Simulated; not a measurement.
# NaSbSe3 (model cell, started as cubic perovskite with Sb in the octahedra): a soft mode frozen in

Aim: this structure of NaSbSe3 (model cell, started as cubic perovskite with Sb in the octahedra) is to be tested for unstable modes, and one is followed downhill.

Method: DFT r2SCAN, scalar-relativistic, plane waves, PAW; PAW set soft_1.

The structure was built from a prototype and need not be the compound's stable phase.

**1. The structure**

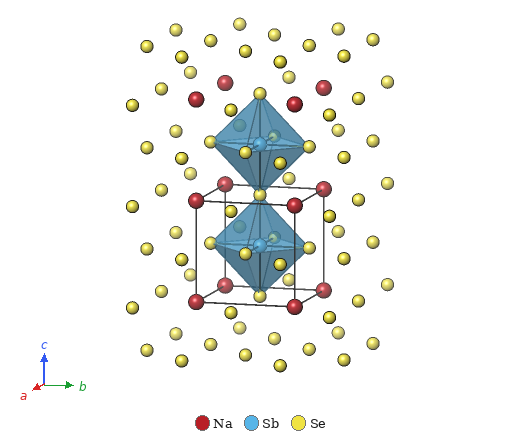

The cell as given, slightly off an axis (sodium red, antimony blue, selenium yellow). 1×1×2 cells are drawn. Some periodic images of atoms are drawn too.

Coordinates:

```cif
data_structure
_symmetry_space_group_name_H-M 'P 1'
_symmetry_Int_Tables_number 1
_cell_length_a 5.3267
_cell_length_b 5.3267
_cell_length_c 5.3267
_cell_angle_alpha 90.000
_cell_angle_beta 90.000
_cell_angle_gamma 90.000
_cell_volume 151.14
loop_
_atom_site_label
_atom_site_type_symbol
_atom_site_fract_x
_atom_site_fract_y
_atom_site_fract_z
_atom_site_occupancy
Na1 Na 0.00000 0.00000 0.00000 1
Sb2 Sb 0.50000 0.50000 0.50000 1
Se3 Se 0.50000 0.50000 0.00000 1
Se4 Se 0.50000 0.00000 0.50000 1
Se5 Se 0.00000 0.50000 0.50000 1
```

**2. Linear response at the zone centre**

The cell comes from relaxations at this level that are not shown. The zone centre is the only wavevector solved here; it holds the modes that light can see, as far as symmetry allows. No field response is asked, since the mesh shows no gap.

File input.yaml:

```yaml
crystal:
  lattice:
    - [5.3266782176, 0.0, 0.0]
    - [0.0, 5.3266782176, 0.0]
    - [0.0, 0.0, 5.3266782176]
  atoms:
    - { symbol: Na, position: [0.0, 0.0, 0.0] }
    - { symbol: Sb, position: [0.5, 0.5, 0.5] }
    - { symbol: Se, position: [0.5, 0.5, 0.0] }
    - { symbol: Se, position: [0.5, 0.0, 0.5] }
    - { symbol: Se, position: [0.0, 0.5, 0.5] }
kpoints:
  mp_grid: { grid: [8, 8, 8] }
hamiltonian:
  xc: r2scan
  pseudopotentials: { kind: paw, paw: { folder: soft_1 } }
scf:
  occupations: { method: methfessel_paxton, width: 0.2 }
output:
  eigenvalues: true
phonons:
  method: dfpt
```

Run with:

```
> dft run input.yaml --threads 8 --pin off --max-ram 16384MiB --backend cpu --events-out ev --progress --plain --runs-dir out
```

Numbers of over 12 decimals in the logs are rounded to 6 here.

The log of the run:

```text
Engine: dft, aarch64-unknown-linux-gnu
Pseudopotentials: kind: paw
Pseudopotential: Na, paw, valence charge 9, recommended cutoff 500 eV (meta_gga), soft_1/Na.paw
Pseudopotential: Sb, paw, valence charge 15, recommended cutoff 500 eV (meta_gga), soft_1/Sb.paw
Pseudopotential: Se, paw, valence charge 16, recommended cutoff 500 eV (meta_gga), soft_1/Se.paw
Functional definition: r2SCAN
  parameter k0 = 0.174
  parameter k1 = 0.065
  parameter a1 = 4.9479
  exchange = r2scan_x(k0 = k0, k1 = k1, a1 = a1)
  correlation = r2scan_c
Crystal: 5 atoms, lattice volume = 151.137 Å³
Basis set: ecut = 500 eV, 3887 PW (Γ), exchange–correlation on 320×320×320 points (512 copies of the dense FFT grid, shifted against one another)
Bands: 44, of which v1, the nominal top of the filled ones, is band 36 counted from 1 (35 counted from 0)
Symmetry: 48 space group operations
k-points: 170 of 512 (irreducible under 2 space group operations, time reversal used)
Non-local potential: Na, projectors of the file, l = 0: 3, l = 1: 2, l = 2: 1
Non-local potential: Sb, projectors of the file, l = 0: 2, l = 1: 2, l = 2: 2, l = 3: 1
Non-local potential: Se, projectors of the file, l = 0: 2, l = 1: 2, l = 2: 3, l = 3: 1
PAW form: soft (Blöchl's): semilocal exchange-correlation on the pseudo side does not see the compensation charge
PAW frozen core: Na, regenerated for the run's functional (the file was generated under x = pbe(κ = 0.804, μ = 0.219515), c = pbe(β = 0.066725))
PAW frozen core: Sb, regenerated for the run's functional (the file was generated under x = pbe(κ = 0.804, μ = 0.219515), c = pbe(β = 0.066725))
PAW frozen core: Se, regenerated for the run's functional (the file was generated under x = pbe(κ = 0.804, μ = 0.219515), c = pbe(β = 0.066725))
PAW one-centre angular grid: Na, 302 points (default); XC on 317 of its mesh's 2451 points in the sphere
PAW one-centre angular grid: Sb, 590 points (default); XC on 160 Gauss nodes
PAW one-centre angular grid: Se, 590 points (default); XC on 160 Gauss nodes
Initial density: superposition of atomic densities (chi_scale 0.1, normalization cell, long waves kept (reshape's long-wave potential 0.02 eV rms))
Initial wavefunctions: pseudopotential atomic-orbital guess
Functional: x = r2scan, c = r2scan; τ floored in thin density (d = 2e-4 eV/Å³)
iter 1 solved again at ethr=2.98e-3 eV; its pass at ethr=3.10e-3 eV (dr2=2.15e0 eV) is discarded
SCF iter   1: F=—  HF=-24423.683539 eV  |F-HF|=—  |Δ(HF+E_count)|=         —  Δρ=4.10e-2  dr2=2.14e0  dr2_τ=7.66e-3  ethr=2.98e-3  ⟨swp⟩=1.0  Hψ=38603  notcnv=0
preconditioner: auto → LDOS  [metal: Δε(μ)=0.015 eV  Ē_g=9.955 eV  σ=0.200 eV  W_gap=0.06  n_scr=32 (ndim 8)  ℏωp=14.8 eV  f_vac=0.098  D(μ)=3.21/eV (n_scr^D=18)  β→1.0]
SCF iter   2: F=—  HF=-24423.191912 eV  |F-HF|=—  |Δ(HF+E_count)|=   4.92e-1  S|Δr|=    0.00e0  Δρ=2.51e-2  dr2=4.20e-1  dr2_τ=2.53e-3  ethr=2.98e-3  ⟨swp⟩=3.9  Hψ=19256  notcnv=0  defer=115
SCF iter   3: F=—  HF=-24422.939037 eV  |F-HF|=—  |Δ(HF+E_count)|=   2.53e-1  S|Δr|=    0.00e0  Δρ=3.04e-3  dr2=9.96e-3  dr2_τ=1.86e-4  ethr=5.83e-4  ⟨swp⟩=2.0  Hψ=15371  notcnv=0  defer=335
SCF iter   4: F=—  HF=-24422.940881 eV  |F-HF|=—  |Δ(HF+E_count)|=   1.84e-3  S|Δr|=    0.00e0  Δρ=4.01e-4  dr2=3.17e-4  dr2_τ=1.22e-5  ethr=1.38e-5  ⟨swp⟩=2.0  Hψ=13241  notcnv=0  defer=335
SCF iter   5: F=—  HF=-24422.941075 eV  |F-HF|=—  |Δ(HF+E_count)|=   1.94e-4  S|Δr|=    0.00e0  Δρ=4.51e-5  dr2=1.40e-6  dr2_τ=1.47e-7  ethr=4.40e-7  ⟨swp⟩=2.0  Hψ=9211  notcnv=0  defer=335
SCF iter   6: F=—  HF=-24422.941080 eV  |F-HF|=—  |Δ(HF+E_count)|=   4.71e-6  S|Δr|=    0.00e0  Δρ=9.87e-6  dr2=1.65e-7  dr2_τ=8.49e-9  ethr=1.94e-9  ⟨swp⟩=2.1  Hψ=13395  notcnv=0  defer=335
SCF iter   7: F=—  HF=-24422.941080 eV  |F-HF|=—  |Δ(HF+E_count)|=   6.47e-8  S|Δr|=    0.00e0  Δρ=3.65e-6  dr2=1.63e-8  dr2_τ=6.15e-10  ethr=2.29e-10  ⟨swp⟩=2.1  Hψ=13092  notcnv=0  defer=335
SCF iter   8: F=—  HF=-24422.941080 eV  |F-HF|=—  |Δ(HF+E_count)|=   3.18e-8  S|Δr|=    0.00e0  Δρ=8.01e-7  dr2=8.57e-10  dr2_τ=3.13e-11  ethr=2.27e-11  ⟨swp⟩=2.0  Hψ=13349  notcnv=0  defer=335
SCF iter   9: F=—  HF=-24422.941080 eV  |F-HF|=—  |Δ(HF+E_count)|=   1.08e-9  S|Δr|=    0.00e0  Δρ=1.83e-7  dr2=6.53e-11  dr2_τ=7.92e-13  ethr=1.19e-12  ⟨swp⟩=2.0  Hψ=10559  notcnv=0  defer=335
SCF iter  10: F=-24422.941080 eV  HF=-24422.941080 eV  |F-HF|=3.64e-12  |Δ(HF+E_count)|=  1.82e-11  S|Δr|=    0.00e0  Δρ=4.60e-8  dr2=2.61e-12  dr2_τ=1.35e-13  ethr=1.00e-12  ⟨swp⟩=13.6  Hψ=39975  notcnv=0
SCF 1 converged in 10 iterations: F = -24422.941080 eV  dr2 = 2.61e-12
  greatest PAW one-centre occupation: 1.002 electrons in one spin orbital (limit 2), on the Na atom at site 0 (counted from 0), in its partial waves of l = 0
DFPT response loops at Γ: preconditioner auto → none (partly filled bands, converged f_vac=0.199); β = 0.50; Broyden in place of MSR1
SCF converged after 10 iterations
Stability not checked: this state was not tested for a lower state beside it, because cold or Methfessel-Paxton smearing, or corrected tetrahedra, fill the levels in a way that the test cannot read (fill_not_monotonic; see scf.lower_state_search)
Free energy (F): -24422.941080 eV
Harris-Foulkes:  -24422.941080 eV  (|F-HF|=3.64e-12)
Internal energy: -24422.942458 eV  (E = F + TS)
E sigma→0 (E₀):  -24422.941424 eV
Entropy (-TS):   0.001378 eV (0.276 meV/atom)
Fermi energy:    4.696790 eV
--- Per-component energies (eV) ---
  E_band       = -1778.004351
  E_kinetic    = 605.726281
  E_local      = -12475.688275  (includes V_loc(G=0)·N_el)
  E_nonlocal   = -392.883187
  E_hartree    = 5989.267785
  E_xc         = -366.736754
  E_vxc        = -438.249697  (∫ρ·V_xc dr)
  E_paw        = -11289.912074  (= ΣΔE_a)
  E_vpaw       = -1081.154740  (= ΣTr[D̂ρ^β])
  E_aug_tail   = -0.000012  (compensation charges beyond the density's cutoff)
  E_vtau       = 25.709806  (kinetic-family band-sum trace: ∫τ·v_τ [+ j·A + Jᵃ·Aᵃ] dr)
  E_ewald      = -6487.901731
  E_core_change = -4.814490  (= ΣΔE_core)
  E_smearing   = 0.001378  (= −TS)
  E_closure    = -0.000000  (closes the sum)
  Σ components = -24422.941080   (vs F -24422.941080, Δ=0.00e0)
--- Band table (eV; the first three rows and the last of 170) ---
  k-point 0: bands = [... 32 lower, 4.0606, 4.0606, 4.0720, 4.0720, 4.0720, 7.8662, 10.6250, 10.6250, ... 4 higher]
  k-point 1: bands = [... 32 lower, 3.9596, 3.9916, 4.0087, 4.0717, 4.0717, 8.1018, 10.6744, 10.8261, ... 4 higher]
  k-point 2: bands = [... 32 lower, 3.7156, 3.8896, 3.9070, 4.0833, 4.0833, 8.6698, 9.9369, 10.8074, ... 4 higher]
  k-point 169: bands = [... 32 lower, 3.4601, 5.1967, 5.1967, 5.1967, 5.7632, 5.7632, 5.7632, 7.9860, ... 4 higher]
--- Phonons (Γ-DFPT): 4 representative perturbations + reference, on 170 of 512 k-points (Σ response iterations 28) ---
  k mesh reduced under 2 symmetry operations, with k and −k counted as one. Each operation leaves every solved perturbation unchanged. A smaller set is not considered because the functional reads the kinetic-energy density
  ASR residual: 1.163e-4 → 0.000e0 eV/Å²; symmetrization residual: 1.341e-5 eV/Å²
  ASR residual per site (eV/Å²): 1.16e-4 4.94e-5 3.77e-5 3.77e-5 3.77e-5
  Γ frequencies (cm⁻¹): -86.08 -86.08 -86.08 -51.79 -51.79 -51.79 -46.20 -46.20 -46.20 0.00 0.00 0.00 123.75 123.75 123.75
  non-analytic LO–TO correction: not included (Born effective charges unavailable; polar crystals: no LO–TO splitting at Γ)
```

The job ended after 4 min (8 threads of Arm Neoverse V2, shared host; peak memory 10 GiB; 31 min of CPU time).

In the SCF lines HF is the Harris–Foulkes energy and dr2 the Hartree energy of the density residual, in eV; the loop may stop once dr2 is under the threshold and the program's other checks hold. Hψ counts applications of the Hamiltonian.

Numbers from this step:

```
volume per atom                                         : 30.23 Å³
gap on the k-mesh                                       : 0 eV
sum-rule residual before enforcement                    : 1.16e-4 eV/Å²
point group                                             : m-3m
highest optical mode at the zone centre (no LO-TO term) : 123.8 cm⁻¹
lowest optical zone-centre mode                         : -86.08 cm⁻¹
```

Patterns of degenerate modes are one choice out of their space. The modes at Γ (shares of kinetic energy by element, %) (negative means imaginary):

| mode | frequency (cm⁻¹) | symmetry | Na % | Sb % | Se % |
| --- | --- | --- | --- | --- | --- |
| 1 | -86.1 | T1u | 27 | 25 | 48 |
| 2 | -86.1 | T1u | 27 | 25 | 48 |
| 3 | -86.1 | T1u | 27 | 25 | 48 |
| 4 | -51.8 | T2u | 0 | 0 | 100 |
| 5 | -51.8 | T2u | 0 | 0 | 100 |
| 6 | -51.8 | T2u | 0 | 0 | 100 |
| 7 | -46.2 | T1u | 67 | 26 | 7 |
| 8 | -46.2 | T1u | 67 | 26 | 7 |
| 9 | -46.2 | T1u | 67 | 26 | 7 |
| 10 | 0.0 | acoustic | 6 | 32 | 62 |
| 11 | 0.0 | acoustic | 6 | 32 | 62 |
| 12 | 0.0 | acoustic | 6 | 32 | 62 |
| 13 | 123.8 | T1u | 0 | 17 | 83 |
| 14 | 123.8 | T1u | 0 | 17 | 83 |
| 15 | 123.8 | T1u | 0 | 17 | 83 |

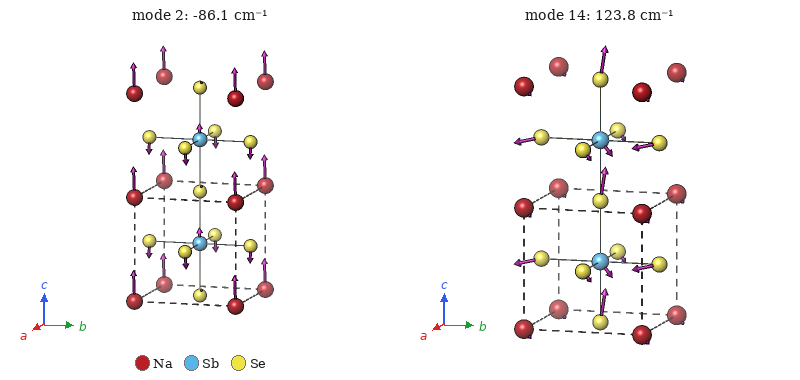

Displacement patterns of modes 2 and 14 at Γ; arrows are exaggerated. 1×1×2 cells are drawn. Some periodic images of atoms are drawn too.

Before it was imposed, the acoustic sum rule was missed by 1.2e-4 eV/Å². Small misses are needed for a sound result but don't prove that mesh and cutoff are converged. The lowest optical mode is imaginary, 86.1i cm⁻¹, so the energy falls along it.

**3. The mode frozen in, largest atomic shift 0 Å**

The mode followed lies at Γ with frequency 86.1i cm⁻¹ and is 3-fold degenerate, the softest among the wavevectors solved. At small amplitude the distorted cell has space group no. 99 by a symmetry search on the positions. The undistorted cell that holds it gives the zero of energy on the same k mesh.

Edit input.yaml of step 2 so:

```diff
@@ -19,4 +19,4 @@
 output:
+  forces: true
+  stress: true
   eigenvalues: true
-phonons:
-  method: dfpt
```

The log of the run:

```text
[...]
Crystal: 5 atoms, lattice volume = 151.137 Å³
Basis set: ecut = 500 eV, 3887 PW (Γ), exchange–correlation on 160×160×160 points (64 copies of the dense FFT grid, shifted against one another)
Bands: 44, of which v1, the nominal top of the filled ones, is band 36 counted from 1 (35 counted from 0)
Symmetry: 48 space group operations
[...]
k-points: 35 of 512
[...]
k-point 0: bands = [... 32 lower, 4.0606, 4.0606, 4.0719, 4.0719, 4.0719, 7.8662, 10.6249, 10.6249, ... 4 higher]
  k-point 1: bands = [... 32 lower, 3.9596, 3.9915, 4.0087, 4.0717, 4.0717, 8.1019, 10.6744, 10.8261, ... 4 higher]
  k-point 2: bands = [... 32 lower, 3.7155, 3.8895, 3.9070, 4.0833, 4.0833, 8.6698, 9.9369, 10.8073, ... 4 higher]
  k-point 34: bands = [... 32 lower, 3.4601, 5.1967, 5.1967, 5.1967, 5.7631, 5.7631, 5.7631, 7.9860, ... 4 higher]
[key lines of the parts left out:]
SCF converged after 7 iterations
Free energy (F): -24422.941079 eV
Fermi energy:    4.696766 eV
P = ⅓ Tr σ = 0.0078 GPa (0.078 kbar)
```

It took 4 s on 8 threads; peak memory 1 GiB; 30 s of CPU time.

Numbers from this step:

- pressure: 0.007764 GPa
- energy from the undistorted cell: 0 meV/atom

The run ends at a pressure of 0.01 GPa.

**4. The mode frozen in, largest atomic shift 0.6 Å**

The atoms are moved along the unstable eigenvector, the largest shift by 0.6 Å, with the cell fixed.

input.yaml, the sections that differ from step 3:

```yaml
crystal:
  lattice:
    - [5.3266782176, 0.0, 0.0]
    - [0.0, 5.3266782176, 0.0]
    - [0.0, 0.0, 5.3266782176]
  atoms:
    - { symbol: Na, position: [0.0, -0.1126405567, 0.0] }
    - { symbol: Sb, position: [0.5, 0.4529185626, 0.5] }
    - { symbol: Se, position: [0.5, 0.5569206667, 0.0] }
    - { symbol: Se, position: [0.5, -0.0084581393, 0.5] }
    - { symbol: Se, position: [0.0, 0.5569206667, 0.5] }
# kpoints, hamiltonian, scf, output: as in step 3
```

The log of the run:

```text
[...]
Crystal: 5 atoms, lattice volume = 151.137 Å³
Basis set: ecut = 500 eV, 3887 PW (Γ), exchange–correlation on 160×160×160 points (64 copies of the dense FFT grid, shifted against one another)
Bands: 44, of which v1, the nominal top of the filled ones, is band 36 counted from 1 (35 counted from 0)
Symmetry: 8 space group operations
[...]
k-point 0: bands = [... 32 lower, 3.9641, 3.9641, 4.0252, 4.1361, 4.1361, 7.9553, 9.3523, 9.3523, ... 4 higher]
  k-point 1: bands = [... 32 lower, 3.8664, 3.9053, 3.9898, 4.1309, 4.2539, 8.1679, 9.3756, 9.4311, ... 4 higher]
  k-point 2: bands = [... 32 lower, 3.6245, 3.7922, 3.9873, 4.1358, 4.3403, 8.7108, 9.2566, 9.4371, ... 4 higher]
  k-point 74: bands = [... 32 lower, 3.5997, 5.0174, 5.0174, 5.0848, 6.1554, 6.1554, 6.3426, 7.6867, ... 4 higher]
[key lines of the parts left out:]
SCF converged after 9 iterations
Free energy (F): -24423.231613 eV
Fermi energy:    4.702478 eV
P = ⅓ Tr σ = 0.3913 GPa (3.913 kbar)
```

Wall time 12 s (8 threads); peak memory 1.1 GiB; 93 s of CPU time.

This step gave:

- pressure: 0.3913 GPa
- energy from the undistorted cell: -58.2 meV/atom

The energy, extrapolated to zero smearing, is -58.20 meV/atom against the undistorted cell.

The run ends at a pressure of 0.39 GPa, with forces up to 0.31 eV/Å.

**5. Energy along the mode, all amplitudes (two of the runs are shown above)**

An imaginary frequency means negative curvature, so the energy should fall and then rise again as anharmonic terms take over.

This step gave:

| Quantity | Value |
| --- | --- |
| depth at the lowest point sampled | 58.2 meV/atom |
| largest atomic shift at that point | 0.6 Å |

Table of energy from the parent by largest atomic shift:

```
largest atomic shift (Å)  energy from the parent (meV/atom)
                   0.000                                  0
                   0.040                             -0.374
                   0.080                              -1.49
                   0.140                              -4.49
                   0.220                              -10.7
                   0.320                              -21.4
                   0.450                              -38.4
                   0.600                              -58.2
```

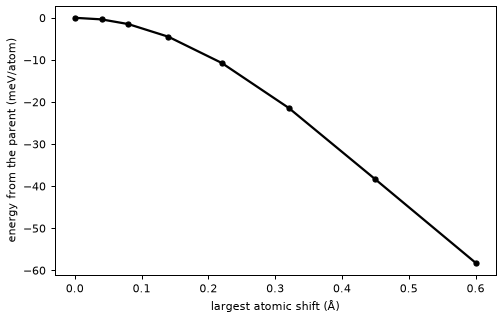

Energy from the parent, plotted against largest atomic shift.

Displacement at unit largest shift by atom:

```
atom  x (Å)  y (Å)  z (Å)  size
 Na1   0.00  -1.00   0.00  1.00
 Sb2   0.00  -0.42   0.00  0.42
 Se3   0.00   0.51   0.00  0.51
 Se4   0.00  -0.07   0.00  0.07
 Se5   0.00   0.51   0.00  0.51
```

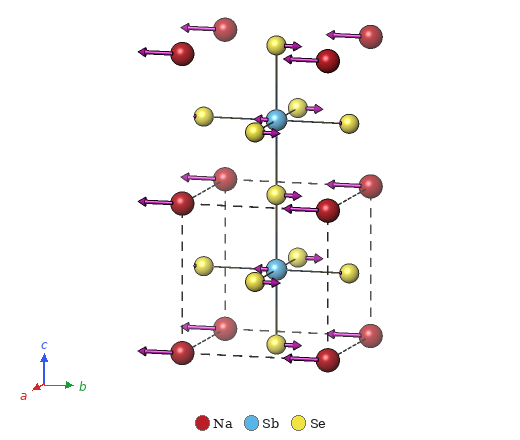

Displacement at unit largest shift as arrows, the longest 1 Å. 1×1×2 cells are drawn. Some periodic images of atoms are drawn too.

The lowest of the steps tried is the last one, at 0.6 Å, 58.2 meV/atom below the parent; the bottom of the well need not coincide with a step.

(Part 1 of 2 ends here.)

[Logs are printed without paths, hosts, clocks, repeated set-up lines and the standing remarks that a program may print on its own settings, such as how far it seeks lower states.]

[Hosts, paths, dates, database ids (printed as entryN), source tags and the programs' standing remarks are cut or masked in the printed files.]
